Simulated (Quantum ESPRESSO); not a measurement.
# In2Te2, 1 layer, stepped through the field along the normal, part 3 of 4

Wanted: a table for In2Te2, 1 layer against the field along the normal, and what can be fitted to it.

Quantum ESPRESSO 7.5; plane-wave DFT, PBE, GBRV ultrasoft pseudopotentials.

So far. Step 2 (Variable-cell relaxation of the reference):  The last row is no step: it is a fresh SCF in the final cell with a new plane-wave basis, +1 meV from the row before.

## Step 5: Bands along a path, 0 V/Å

Bands along a path place the edges.

Contents of m0.bands.in:

```
&control
  prefix = 'm0.bands'
  outdir = './out'
  pseudo_dir = './pseudo'
  calculation = 'bands'
  tefield = .true.
  dipfield = .true.
/
&system
  ibrav = 0
  nat = 4
  ntyp = 2
  ecutwfc = 40
  ecutrho = 200
  occupations = 'smearing'
  smearing = 'fd'
  degauss = 0.002
  edir = 3
  emaxpos = 0.97
  eopreg = 0.04
  eamp = 0.0
  nbnd = 25
/
&electrons
  conv_thr = 1e-07
  mixing_beta = 0.4
  electron_maxstep = 120
  mixing_mode = 'local-TF'
/
ATOMIC_SPECIES
  Te  127.6000  te_pbe_v1.uspp.F.UPF
  In  114.8180  in_pbe_v1.4.uspp.F.UPF
CELL_PARAMETERS angstrom
  4.31414513400000 0.00000000000000 0.00000000000000
  -2.15707256700000 3.73615928200000 0.00000000000000
  0.00000000000000 0.00000000000000 22.29933350300000
ATOMIC_POSITIONS crystal
  Te  0.333333333300 0.666666666700 0.374384776300
  In  0.000000000000 0.000000000000 0.437494198400
  In  0.000000000000 0.000000000000 0.562505801600
  Te  0.333333333300 0.666666666700 0.625615223700
K_POINTS crystal_b
4
  0.0000000000 0.0000000000 0.0000000000 10
  0.5000000000 0.0000000000 0.0000000000 10
  0.3333333333 0.3333333333 0.0000000000 10
  0.0000000000 0.0000000000 0.0000000000 1
```

Launch:

```console
cp -r out/m0.scf.save out/m0.bands.save
cp out/m0.scf.xml out/m0.bands.xml
OMP_NUM_THREADS=1 mpirun -n 4 pw.x -nk 4 -in m0.bands.in > m0.bands.out
```

Output:

```text
[banner, memory and clock lines left out]
Program PWSCF v.7.5 starts

          URL

     Presently no symmetry can be used with electric field

     Atomic positions and unit cell read from directory:
     ./out/m0.bands.save/

     G-vector sticks info

     bravais-lattice index     =            0
     lattice parameter (alat)  =       8.1526  a.u.
     unit-cell volume          =    2425.5410 (a.u.)^3
     number of atoms/cell      =            4
     number of atomic types    =            2
     number of electrons       =        38.00
     number of Kohn-Sham states=           25
     kinetic-energy cutoff     =      40.0000  Ry
     charge density cutoff     =     200.0000  Ry
     Exchange-correlation=  SLA  PW   PBX  PBC
                           (   1   4   3   4   0   0   0)

     celldm(1)=   8.152553  celldm(2)=   0.000000  celldm(3)=   0.000000
     celldm(4)=   0.000000  celldm(5)=   0.000000  celldm(6)=   0.000000

     crystal axes: (cart. coord. in units of alat)
               a(1) = (   1.000000   0.000000   0.000000 )
               a(2) = (  -0.500000   0.866025   0.000000 )
               a(3) = (   0.000000   0.000000   5.168888 )

     reciprocal axes: (cart. coord. in units 2 pi/alat)
               b(1) = (  1.000000  0.577350 -0.000000 )
               b(2) = (  0.000000  1.154701  0.000000 )
               b(3) = (  0.000000 -0.000000  0.193465 )

     PseudoPot. # 1 for Te read from file:
     ./pseudo/te_pbe_v1.uspp.F.UPF
     Pseudo is Ultrasoft + core correction, Zval =  6.0
     Generated by new atomic code, or converted to UPF format
     Using radial grid of  891 points,  5 beta functions with:
                l(1) =   0
                l(2) =   0
                l(3) =   1
                l(4) =   1
                l(5) =   2
     Q(r) pseudized with  6 coefficients,  rinner =    1.800   1.800   1.800
                                                       1.800   1.800

     PseudoPot. # 2 for In read from file:
     ./pseudo/in_pbe_v1.4.uspp.F.UPF
     Pseudo is Ultrasoft + core correction, Zval = 13.0
     Generated by new atomic code, or converted to UPF format
     Using radial grid of  889 points,  6 beta functions with:
                l(1) =   0
                l(2) =   0
                l(3) =   1
                l(4) =   1
                l(5) =   2
                l(6) =   2
     Q(r) pseudized with  6 coefficients,  rinner =    1.400   1.400   1.400
                                                       1.400   1.400

     atomic species   valence    mass     pseudopotential
     Te                6.00   127.60000     Te( 1.00)
     In               13.00   114.81800     In( 1.00)

     No symmetry found

   Cartesian axes

     site n.     atom                  positions (alat units)
         1        Te     tau(   1) = (  -0.0000000   0.5773503   1.9351530  )
         2        In     tau(   2) = (   0.0000000   0.0000000   2.2613586  )
         3        In     tau(   3) = (   0.0000000   0.0000000   2.9075296  )
         4        Te     tau(   4) = (  -0.0000000   0.5773503   3.2337351  )

     number of k points=    31  Fermi-Dirac smearing, width (Ry)=  0.0020
                       cart. coord. in units 2pi/alat
        k(    1) = (   0.0000000   0.0000000   0.0000000), wk =   0.0645161
        k(    2) = (   0.0500000   0.0288675   0.0000000), wk =   0.0645161
        k(    3) = (   0.1000000   0.0577350   0.0000000), wk =   0.0645161
        k(    4) = (   0.1500000   0.0866025   0.0000000), wk =   0.0645161
        k(    5) = (   0.2000000   0.1154701   0.0000000), wk =   0.0645161
        k(    6) = (   0.2500000   0.1443376   0.0000000), wk =   0.0645161
        k(    7) = (   0.3000000   0.1732051   0.0000000), wk =   0.0645161
        k(    8) = (   0.3500000   0.2020726   0.0000000), wk =   0.0645161
        k(    9) = (   0.4000000   0.2309401   0.0000000), wk =   0.0645161
        k(   10) = (   0.4500000   0.2598076   0.0000000), wk =   0.0645161
        k(   11) = (   0.5000000   0.2886751   0.0000000), wk =   0.0645161
        k(   12) = (   0.4833333   0.3175426   0.0000000), wk =   0.0645161
        k(   13) = (   0.4666667   0.3464102   0.0000000), wk =   0.0645161
        k(   14) = (   0.4500000   0.3752777   0.0000000), wk =   0.0645161
        k(   15) = (   0.4333333   0.4041452   0.0000000), wk =   0.0645161
        k(   16) = (   0.4166667   0.4330127   0.0000000), wk =   0.0645161
        k(   17) = (   0.4000000   0.4618802   0.0000000), wk =   0.0645161
        k(   18) = (   0.3833333   0.4907477   0.0000000), wk =   0.0645161
        k(   19) = (   0.3666667   0.5196152   0.0000000), wk =   0.0645161
        k(   20) = (   0.3500000   0.5484828   0.0000000), wk =   0.0645161
        k(   21) = (   0.3333333   0.5773503   0.0000000), wk =   0.0645161
        k(   22) = (   0.3000000   0.5196152   0.0000000), wk =   0.0645161
        k(   23) = (   0.2666667   0.4618802   0.0000000), wk =   0.0645161
        k(   24) = (   0.2333333   0.4041452   0.0000000), wk =   0.0645161
        k(   25) = (   0.2000000   0.3464102   0.0000000), wk =   0.0645161
        k(   26) = (   0.1666667   0.2886751   0.0000000), wk =   0.0645161
        k(   27) = (   0.1333333   0.2309401   0.0000000), wk =   0.0645161
        k(   28) = (   0.1000000   0.1732051   0.0000000), wk =   0.0645161
        k(   29) = (   0.0666667   0.1154701   0.0000000), wk =   0.0645161
        k(   30) = (   0.0333333   0.0577350   0.0000000), wk =   0.0645161
        k(   31) = (   0.0000000   0.0000000   0.0000000), wk =   0.0645161

     Dense  grid:   115977 G-vectors     FFT dimensions: (  40,  40, 192)

     Smooth grid:    83125 G-vectors     FFT dimensions: (  36,  36, 180)

     The potential is recalculated from file :
     ./out/m0.bands.save/charge-density

     negative rho (up, down):  1.135E-04 0.000E+00

     Adding external electric field

     Computed dipole along edir(3) :
        Dipole                0.0000 Ry au,          0.0001 Debye
        Dipole field          0.0000 Ry au,

        Potential amp.       -0.0000 Ry
        Total length         40.4540 bohr

     Starting wfcs are   26 randomized atomic wfcs

     Band Structure Calculation
     Davidson diagonalization with overlap

     ethr =  2.63E-10,  avg # of iterations = 54.0

     End of band structure calculation

          k = 0.0000 0.0000 0.0000 ( 10399 PWs)   bands (ev):

   -15.4624 -15.2867 -15.2867 -15.2003 -15.2003 -15.1870 -15.1870 -15.0344
   -15.0344 -14.9224 -12.2400 -12.1178  -6.3614  -4.1790  -1.5268  -1.5268
    -1.4144  -1.4144  -1.3137   0.3371   1.2122   2.6627   2.6627   3.6555
     3.6591

[...]
-15.4562 -15.3195 -15.2872 -15.2123 -15.2056 -15.1871 -15.1732 -15.0520
   -15.0365 -14.9047 -11.9407 -11.8294  -6.2950  -4.4560  -3.0772  -2.7017
    -1.9836  -1.8184  -1.3190   1.1632   1.3717   2.8756   3.0580   3.1708
     4.0585

          k = 0.2500 0.1443 0.0000 ( 10340 PWs)   bands (ev):

   -15.4535 -15.3336 -15.2875 -15.2239 -15.2079 -15.1809 -15.1671 -15.0579
   -15.0373 -14.8979 -11.7914 -11.6872  -6.3195  -4.7386  -3.4428  -2.8407
    -2.1549  -1.9733  -1.4217   1.0813   1.1382   2.9808   3.0808   3.1397
     4.2413

          k = 0.3000 0.1732 0.0000 ( 10358 PWs)   bands (ev):

   -15.4508 -15.3475 -15.2881 -15.2356 -15.2101 -15.1748 -15.1610 -15.0629
   -15.0383 -14.8914 -11.6295 -11.5341  -6.4006  -5.0849  -3.6779  -2.8524
    -2.3121  -2.1167  -1.5891   0.9071   0.9877   2.8842   2.9489   3.1777
     4.4055

          k = 0.3500 0.2021 0.0000 ( 10358 PWs)   bands (ev):

   -15.4485 -15.3597 -15.2887 -15.2460 -15.2120 -15.1691 -15.1554 -15.0670
   -15.0392 -14.8858 -11.4697 -11.3847  -6.5347  -5.4261  -3.7725  -2.7951
    -2.4441  -2.2377  -1.8074   0.7090   0.9187   2.7203   2.7810   3.1835
     4.6674

          k = 0.4000 0.2309 0.0000 ( 10382 PWs)   bands (ev):

   -15.4466 -15.3693 -15.2893 -15.2543 -15.2136 -15.1645 -15.1510 -15.0699
   -15.0399 -14.8815 -11.3310 -11.2566  -6.6860  -5.7086  -3.7577  -2.7163
    -2.5432  -2.3290  -2.0385   0.5327   0.9045   2.5714   2.6250   3.1738
     4.7695

          k = 0.4500 0.2598 0.0000 ( 10378 PWs)   bands (ev):

   -15.4455 -15.3753 -15.2896 -15.2596 -15.2146 -15.1615 -15.1481 -15.0716
   -15.0403 -14.8788 -11.2352 -11.1689  -6.8039  -5.8945  -3.6960  -2.6519
    -2.6046  -2.3856  -2.2256   0.4109   0.9125   2.4729   2.5185   3.1623
     4.8069

          k = 0.5000 0.2887 0.0000 ( 10398 PWs)   bands (ev):

   -15.4451 -15.3774 -15.2897 -15.2616 -15.2149 -15.1605 -15.1472 -15.0723
   -15.0404 -14.8779 -11.2008 -11.1376  -6.8482  -5.9594  -3.6622  -2.6272
    -2.6253  -2.4047  -2.3004   0.3673   0.9182   2.4388   2.4810   3.1576
     4.8158

          k = 0.4833 0.3175 0.0000 ( 10386 PWs)   bands (ev):

   -15.4448 -15.3774 -15.2900 -15.2615 -15.2145 -15.1608 -15.1474 -15.0720
   -15.0406 -14.8779 -11.1975 -11.1346  -6.8462  -5.9563  -3.6620  -2.6595
    -2.6502  -2.4229  -2.2996   0.4045   0.9589   2.4455   2.5129   3.1221
     4.8406

          k = 0.4667 0.3464 0.0000 ( 10394 PWs)   bands (ev):

   -15.4445 -15.3774 -15.2909 -15.2613 -15.2136 -15.1617 -15.1481 -15.0714
   -15.0413 -14.8777 -11.1878 -11.1256  -6.8404  -5.9474  -3.6638  -2.7498
    -2.7355  -2.4504  -2.2994   0.5038   1.0653   2.4650   2.6086   3.0410
     4.8841

          k = 0.4500 0.3753 0.0000 ( 10408 PWs)   bands (ev):

   -15.4439 -15.3775 -15.2922 -15.2611 -15.2121 -15.1631 -15.1492 -15.0703
   -15.0423 -14.8775 -11.1725 -11.1114  -6.8315  -5.9336  -3.6748  -2.8877
    -2.8660  -2.4576  -2.3031   0.6365   1.1936   2.4925   2.7657   2.9771
     4.6551

          k = 0.4333 0.4041 0.0000 ( 10380 PWs)   bands (ev):

   -15.4432 -15.3776 -15.2939 -15.2607 -15.2101 -15.1648 -15.1503 -15.0687
   -15.0436 -14.8771 -11.1523 -11.0928  -6.8209  -5.9165  -3.7078  -3.0765
    -2.9713  -2.4483  -2.3133   0.7741   1.2868   2.5156   2.9702   3.0061
     4.4442

          k = 0.4167 0.4330 0.0000 ( 10356 PWs)   bands (ev):

   -15.4423 -15.3777 -15.2956 -15.2604 -15.2077 -15.1668 -15.1516 -15.0670
   -15.0452 -14.8767 -11.1289 -11.0712  -6.8101  -5.8982  -3.7741  -3.2725
    -3.0342  -2.4305  -2.3326   0.8976   1.3062   2.5324   3.1642   3.1787
     4.3105

          k = 0.4000 0.4619 0.0000 ( 10354 PWs)   bands (ev):

   -15.4415 -15.3780 -15.2973 -15.2603 -15.2052 -15.1690 -15.1527 -15.0651
   -15.0471 -14.8763 -11.1040 -11.0483  -6.8008  -5.8813  -3.8684  -3.4549
    -3.0441  -2.4088  -2.3636   0.9977   1.2604   2.5549   3.3023   3.4169
     4.3448

          k = 0.3833 0.4907 0.0000 ( 10374 PWs)   bands (ev):

   -15.4408 -15.3784 -15.2988 -15.2604 -15.2029 -15.1711 -15.1536 -15.0631
   -15.0491 -14.8758 -11.0799 -11.0263  -6.7947  -5.8685  -3.9691  -3.6088
    -3.0120  -2.4083  -2.3867   1.0716   1.1856   2.5838   3.2977   3.7011
     4.5836

          k = 0.3667 0.5196 0.0000 ( 10370 PWs)   bands (ev):

   -15.4402 -15.3788 -15.3000 -15.2606 -15.2009 -15.1729 -15.1543 -15.0612
   -15.0510 -14.8755 -11.0592 -11.0074  -6.7922  -5.8614  -4.0545  -3.7240
    -2.9539  -2.4661  -2.3671   1.1137   1.1194   2.6128   3.2380   3.9504
     4.9381

          k = 0.3500 0.5485 0.0000 ( 10352 PWs)   bands (ev):

   -15.4398 -15.3791 -15.3006 -15.2607 -15.1996 -15.1740 -15.1545 -15.0595
   -15.0527 -14.8752 -11.0447 -10.9942  -6.7927  -5.8598  -4.1104  -3.7940
    -2.8886  -2.5285  -2.3532   1.0644   1.1438   2.6351   3.1868   4.1096
     5.3112

          k = 0.3333 0.5774 0.0000 ( 10350 PWs)   bands (ev):

   -15.4397 -15.3793 -15.3008 -15.2608 -15.1991 -15.1744 -15.1546 -15.0588
   -15.0535 -14.8751 -11.0392 -10.9892  -6.7937  -5.8604  -4.1297  -3.8170
    -2.8530  -2.5629  -2.3480   1.0471   1.1502   2.6439   3.1682   4.1591
     5.6000

          k = 0.3000 0.5196 0.0000 ( 10360 PWs)   bands (ev):

   -15.4403 -15.3784 -15.3000 -15.2601 -15.2005 -15.1734 -15.1545 -15.0608
   -15.0512 -14.8756 -11.0655 -11.0130  -6.7809  -5.8440  -4.0537  -3.7335
    -2.9964  -2.4211  -2.3729   1.1148   1.1428   2.6006   3.2358   4.0348
     5.1900

          k = 0.2667 0.4619 0.0000 ( 10350 PWs)   bands (ev):

   -15.4419 -15.3747 -15.2980 -15.2572 -15.2032 -15.1720 -15.1548 -15.0634
   -15.0478 -14.8774 -11.1504 -11.0901  -6.7226  -5.7592  -3.8425  -3.5141
    -3.2350  -2.4507  -2.1687   1.1605   1.2930   2.4761   3.3916   3.8111
     4.7397

          k = 0.2333 0.4041 0.0000 ( 10350 PWs)   bands (ev):

   -15.4446 -15.3676 -15.2952 -15.2514 -15.2054 -15.1723 -15.1564 -15.0644
   -15.0445 -14.8809 -11.2908 -11.2186  -6.6104  -5.5737  -3.5353  -3.4321
    -3.2048  -2.5686  -1.9038   1.2268   1.5132   2.3394   3.5580   3.5901
     4.2792

          k = 0.2000 0.3464 0.0000 ( 10350 PWs)   bands (ev):

   -15.4477 -15.3568 -15.2925 -15.2425 -15.2066 -15.1748 -15.1597 -15.0634
   -15.0418 -14.8861 -11.4695 -11.3841  -6.4716  -5.2891  -3.5401  -3.1455
    -2.8449  -2.6932  -1.6616   1.3187   1.6557   2.3177   3.4052   3.6980
     3.8637

          k = 0.1667 0.2887 0.0000 ( 10348 PWs)   bands (ev):

   -15.4511 -15.3430 -15.2901 -15.2311 -15.2066 -15.1792 -15.1646 -15.0602
   -15.0395 -14.8928 -11.6632 -11.5657  -6.3557  -4.9399  -3.4741  -2.7764
    -2.7362  -2.4689  -1.4690   1.3873   1.6850   2.4091   3.2865   3.5303
     3.8451

          k = 0.1333 0.2309 0.0000 ( 10346 PWs)   bands (ev):

   -15.4544 -15.3274 -15.2883 -15.2185 -15.2056 -15.1848 -15.1706 -15.0550
   -15.0376 -14.9005 -11.8497 -11.7425  -6.2987  -4.5950  -3.2176  -2.7473
    -2.3367  -2.1138  -1.3416   1.3757   1.7356   2.4076   3.2336   3.3281
     4.0045

          k = 0.1000 0.1732 0.0000 ( 10347 PWs)   bands (ev):

   -15.4575 -15.3120 -15.2873 -15.2061 -15.2039 -15.1906 -15.1767 -15.0485
   -15.0362 -14.9083 -12.0114 -11.8972  -6.2976  -4.3453  -2.7946  -2.5287
    -1.9902  -1.8128  -1.2772   1.2289   1.8719   2.2542   3.1122   3.2987
     3.9723

          k = 0.0667 0.1155 0.0000 ( 10339 PWs)   bands (ev):

   -15.4601 -15.2987 -15.2868 -15.2022 -15.1958 -15.1957 -15.1819 -15.0416
   -15.0352 -14.9153 -12.1356 -12.0168  -6.3241  -4.2254  -2.2756  -2.1196
    -1.7317  -1.5907  -1.2598   0.9280   1.8101   2.2449   2.8861   3.4345
     3.8107

          k = 0.0333 0.0577 0.0000 ( 10381 PWs)   bands (ev):

   -15.4618 -15.2897 -15.2867 -15.2008 -15.1991 -15.1893 -15.1857 -15.0365
   -15.0346 -14.9205 -12.2135 -12.0921  -6.3508  -4.1865  -1.7791  -1.6539
    -1.5773  -1.4580  -1.2759   0.5472   1.4182   2.5187   2.7175   3.6152
     3.7033

          k = 0.0000 0.0000 0.0000 ( 10399 PWs)   bands (ev):

   -15.4624 -15.2867 -15.2867 -15.2003 -15.2003 -15.1870 -15.1870 -15.0344
   -15.0344 -14.9224 -12.2400 -12.1178  -6.3614  -4.1790  -1.5268  -1.5268
    -1.4144  -1.4144  -1.3137   0.3371   1.2122   2.6627   2.6627   3.6555
     3.6591

     XML data file, pseudopotentials, collected wavefunctions

                                        0.00s GPU  (     615 calls)
```

The job ended after 17 s (4 MPI ranks of AMD EPYC 9B45 (Zen 5), shared host; peak memory 0.48 GiB).

Read from the output:

- valence top, on the run's zero: -1.260 eV
- gap by band count: 1.597 eV

Band numbers count within the set of bands kept for display. Electronic bands along the path, in eV, zero at the highest filled level of the SCF mesh; v1 is the highest filled band, c1 the lowest empty one:

```tsv
point	v4	v3	v2	v1	c1	c2	c3	c4
Γ	-0.24	-0.13	-0.13	-0.03	1.62	2.49	3.95	3.95
M	-1.34	-1.34	-1.12	-1.02	1.65	2.20	3.72	3.76
K	-2.53	-1.57	-1.28	-1.07	2.33	2.43	3.93	4.45
Γ	-0.24	-0.13	-0.13	-0.03	1.62	2.49	3.95	3.95
```

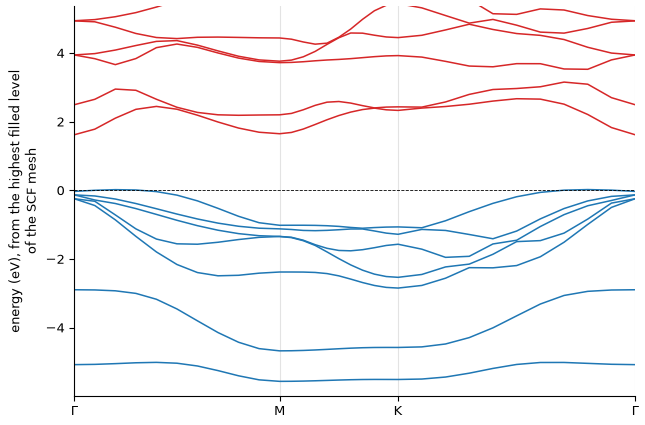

Electronic bands along the path; lines of filled and empty bands in two colours.

Along this path the valence top lies between K and Γ and the conduction bottom at Γ.

## Step 6: Self-consistent run, 0.05 V/Å

Contents of m1.scf.in:

```
&control
  prefix = 'm1.scf'
  outdir = './out'
  pseudo_dir = './pseudo'
  calculation = 'scf'
  tprnfor = .true.
  tefield = .true.
  dipfield = .true.
/
&system
  ibrav = 0
  nat = 4
  ntyp = 2
  ecutwfc = 40
  ecutrho = 200
  occupations = 'smearing'
  smearing = 'fd'
  degauss = 0.002
  edir = 3
  emaxpos = 0.97
  eopreg = 0.04
  eamp = 0.00097235
  nbnd = 25
/
&electrons
  conv_thr = 1e-09
  mixing_beta = 0.4
  electron_maxstep = 120
  mixing_mode = 'plain'
  startingpot = 'file'
/
ATOMIC_SPECIES
  Te  127.6000  te_pbe_v1.uspp.F.UPF
  In  114.8180  in_pbe_v1.4.uspp.F.UPF
CELL_PARAMETERS angstrom
  4.31414513400000 0.00000000000000 0.00000000000000
  -2.15707256700000 3.73615928200000 0.00000000000000
  0.00000000000000 0.00000000000000 22.29933350300000
ATOMIC_POSITIONS crystal
  Te  0.333333333300 0.666666666700 0.374384776300
  In  0.000000000000 0.000000000000 0.437494198400
  In  0.000000000000 0.000000000000 0.562505801600
  Te  0.333333333300 0.666666666700 0.625615223700
K_POINTS automatic
  6 6 1 0 0 0
```

Launch:

```console
cp -r out/m0.scf.save out/m1.scf.save
OMP_NUM_THREADS=1 mpirun -n 4 pw.x -nk 2 -in m1.scf.in > m1.scf.out
```

Output:

```text
[banner, memory and clock lines left out]
Program PWSCF v.7.5 starts
[...]
number of electrons       =        38.00
     number of Kohn-Sham states=           25
     kinetic-energy cutoff     =      40.0000  Ry
     charge density cutoff     =     200.0000  Ry
[...]
number of k points=    20  Fermi-Dirac smearing, width (Ry)=  0.0020
[...]
Dense  grid:   115977 G-vectors     FFT dimensions: (  40,  40, 192)
[...]
The initial density is read from file :
[...]
negative rho (up, down):  1.135E-04 0.000E+00
[...]
Starting wfcs are   26 randomized atomic wfcs
[...]
negative rho (up, down):  1.133E-04 0.000E+00
[...]
estimated scf accuracy    <       0.00583647 Ry
[...]
negative rho (up, down):  1.133E-04 0.000E+00
[...]
estimated scf accuracy    <       0.06059121 Ry
[...]
negative rho (up, down):  1.133E-04 0.000E+00
[...]
estimated scf accuracy    <       0.00000556 Ry
[...]
negative rho (up, down):  1.133E-04 0.000E+00
[...]
estimated scf accuracy    <       0.00000121 Ry
[...]
negative rho (up, down):  1.134E-04 0.000E+00
[...]
estimated scf accuracy    <       0.00000025 Ry
[...]
negative rho (up, down):  1.134E-04 0.000E+00
[...]
estimated scf accuracy    <       0.00000005 Ry
[...]
negative rho (up, down):  1.134E-04 0.000E+00
[...]
estimated scf accuracy    <          5.1E-09 Ry
[...]
negative rho (up, down):  1.135E-04 0.000E+00
[...]
Computed dipole along edir(3) :
        Dipole                0.0666 Ry au,          0.1694 Debye
        Dipole field          0.0003 Ry au,
        E field amplitude [Ha a.u.]:  9.7235E-04
        Potential amp.        0.0507 Ry
        Total length         40.4540 bohr
[...]
the Fermi energy is    -0.5359 ev
!    total energy              =    -320.04828167 Ry
     estimated scf accuracy    <          6.4E-10 Ry
     smearing contrib. (-TS)   =      -0.00000000 Ry
     internal energy E=F+TS    =    -320.04828167 Ry
[...]
one-electron contribution =   -1163.62710344 Ry
     hartree contribution      =     596.18768017 Ry
     xc contribution           =    -104.41585288 Ry
     ewald contribution        =     351.80710105 Ry
     electric field correction =      -0.00010657 Ry
     convergence has been achieved in   8 iterations
     negative rho (up, down):  1.135E-04 0.000E+00
[...]
Total force =     0.005588     Total SCF correction =     0.000130
[...]
```

Elapsed: 15 s, on 4 MPI ranks; peak memory 0.51 GiB.

This step gave:

- free energy: -4354.4787 eV
- Fermi energy: -0.5359 eV
- dipole along the normal: 0.03527 e·Å
- valence top, on the run's zero: -1.275 eV
- conduction bottom, on the run's zero: 0.3441 eV
- gap by band count: 1.619 eV

[end of part 3 of 4]

[Logs are printed without paths, hosts, clocks, repeated set-up lines and the standing remarks that a program may print on its own settings, such as how far it seeks lower states.]

[Hosts, paths, dates, database ids (printed as entryN), source tags and the programs' standing remarks are cut or masked in the printed files.]

[Maps of the electrostatic potential energy from the unnamed code leave out the sawtooth potential of an applied field or a dipole correction, so their vacuum need not be flat; planar profiles and work functions include it.]
